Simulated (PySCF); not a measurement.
NMR shielding calculation of C4H2F3O (charge −1)

The run: NMR shielding calculation of C4H2F3O, charge −1, SMILES C=C([O-])C(F)=C(F)F. Method and program: GIAO PBE0/pcSseg-1 NMR shielding, non-relativistic, gas phase (PySCF 2.14.0).

The geometry comes from this level: GFN2-xTB, NEB image 8 of 0 to 8. It belongs to a series of runs on one base structure; here: NEB image 8 of 0 to 8. Figures and captions count atoms from 1; the log counts them from 0 in places.

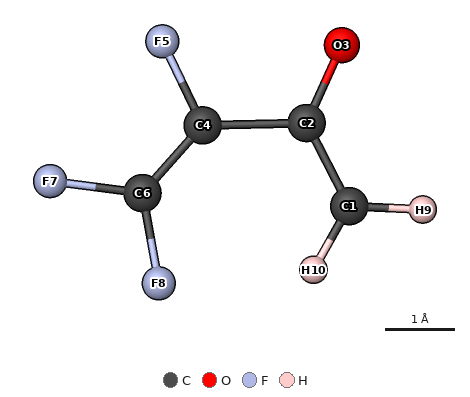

*The structure as given in the input (ball-and-stick view, seen on its broad side; atoms are numbered from 1 in the order of the input).*

Bond lengths as drawn: C–C 1.33 to 1.52 Å, C–F 1.34 to 1.36 Å, C–H 1.07 to 1.08 Å and C–O 1.26 Å.

## Key numbers

| quantity | value |
| --- | --- |
| outcome | converged |
| total energy | −527.757206 hartree |
| HOMO | −0.12 eV |
| LUMO | 4.49 eV |
| isotropic shielding, C | 11.9 to 126.1 ppm |
| isotropic shielding, O | 35.6 ppm |
| isotropic shielding, F | 296.6 to 361.5 ppm |
| isotropic shielding, H | 28.9 to 29.0 ppm |
| hardware | 1 CPU thread, shared host |
| wall time | 34 s |
| peak memory | 0.72 GiB |

## The input
```
{"job": {"kind": "nmr", "xc": "PBE0", "basis": "pcSseg-1", "pop": false}, "charge": -1, "multiplicity": 1}
C     -1.442200     0.217500    -0.712800
C     -0.868600    -0.691300     0.128100
O     -1.378600    -1.724400     0.627400
C      0.580300    -0.413100     0.506300
F      1.121400    -1.337400     1.347700
C      1.436500     0.553900     0.181900
F      2.721000     0.628900     0.631800
F      1.232300     1.611000    -0.618000
H     -2.464800     0.081300    -1.021500
H     -0.928300     1.078300    -1.093400
```

The first line tells a small driver script what to run in PySCF; the rest is the geometry in Å.

Launched with:
```bash
OMP_NUM_THREADS=1 python <driver script> task.json out
```

## The program's output
```
coarse grid: 9928 points
cycle   1  E = -527.4162089497  dE =  1.326e+00  |g| = 1.147e+00  |ddm| = 3.086e+00
cycle   2  E = -523.3792288111  dE =  4.037e+00  |g| = 3.817e+00  |ddm| = 4.578e+00
cycle   3  E = -527.6034066078  dE = -4.224e+00  |g| = 6.424e-01  |ddm| = 4.221e+00
cycle   4  E = -527.6611997933  dE = -5.779e-02  |g| = 3.127e-01  |ddm| = 8.886e-01
cycle   5  E = -527.6756843664  dE = -1.448e-02  |g| = 1.244e-01  |ddm| = 3.780e-01
cycle   6  E = -527.6791558691  dE = -3.472e-03  |g| = 3.704e-02  |ddm| = 1.476e-01
cycle   7  E = -527.6794354187  dE = -2.795e-04  |g| = 1.201e-02  |ddm| = 3.650e-02
cycle   8  E = -527.6794657684  dE = -3.035e-05  |g| = 3.302e-03  |ddm| = 1.470e-02
cycle   9  E = -527.6794677839  dE = -2.015e-06  |g| = 1.462e-03  |ddm| = 3.849e-03
final grid: 101600 points
cycle  10  E = -527.7571796560  dE = -2.354e-05  |g| = 1.180e-02  |ddm| = 2.433e-02
cycle  11  E = -527.7570989344  dE =  8.072e-05  |g| = 2.352e-02  |ddm| = 3.169e-02
cycle  12  E = -527.7572053062  dE = -1.064e-04  |g| = 2.311e-03  |ddm| = 2.456e-02
cycle  13  E = -527.7572064145  dE = -1.108e-06  |g| = 3.722e-04  |ddm| = 2.573e-03
cycle  14  E = -527.7572064318  dE = -1.732e-08  |g| = 1.545e-04  |ddm| = 3.867e-04
cycle  15  E = -527.7572064364  dE = -4.633e-09  |g| = 3.642e-05  |ddm| = 1.362e-04
cycle  16  E = -527.7572064367  dE = -2.849e-10  |g| = 1.071e-05  |ddm| = 4.003e-05
```

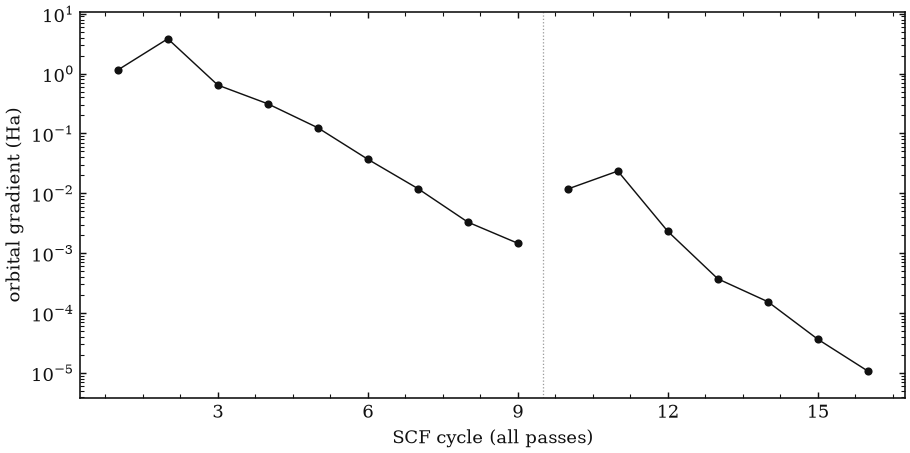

*Convergence of the self-consistent field: orbital gradient against the SCF cycle. The dotted line marks the change from a coarse to the final integration grid.*

The first 9 cycles use a coarse grid, the final grid takes over at cycle 10, and the field converges after 16 cycles in all.

```
converged SCF energy = -527.7572064367

GIAO shielding tensors (ppm)
atom      isotropic    diamagn.    paramagn.     s11        s22        s33       span
  0 C      126.117     258.904    -132.787     47.708    151.588    179.053    131.345
  1 C       26.172     242.225    -216.053    -86.028     73.363     91.181    177.209
  2 O       35.649     400.002    -364.353   -190.467    -54.445    351.857    542.324
  3 C       44.361     252.691    -208.330     10.414     36.784     85.886     75.471
  4 F      361.488     471.575    -110.087    296.998    373.544    413.923    116.925
  5 C       11.939     249.676    -237.736    -31.537     15.109     52.245     83.782
  6 F      296.644     471.909    -175.265    249.663    306.492    333.778     84.115
  7 F      297.538     476.387    -178.850    235.066    302.591    354.956    119.889
  8 H       28.974      31.657      -2.683     26.395     26.900     33.628      7.233
  9 H       28.910      34.590      -5.680     25.734     28.290     32.706      6.971
```

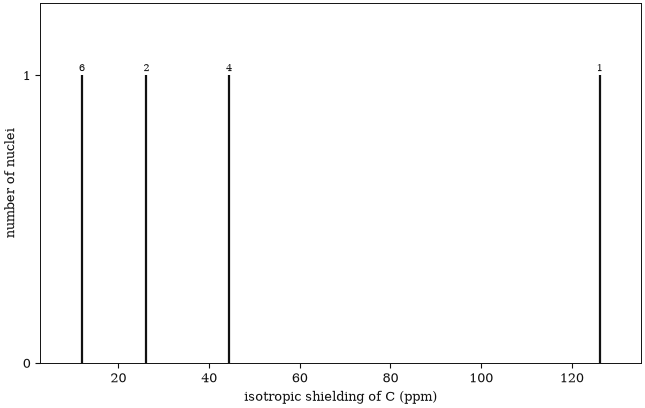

*Isotropic shieldings of the carbon nuclei in this fixed geometry, labelled by atom number; shielding grows to the right, so chemical shift grows to the left.*

The least shielded is C6 (11.9 ppm), the most shielded C1 (126.1 ppm).

Hardware: one thread of Intel Xeon at 2.5 GHz. The machine was shared with other jobs.
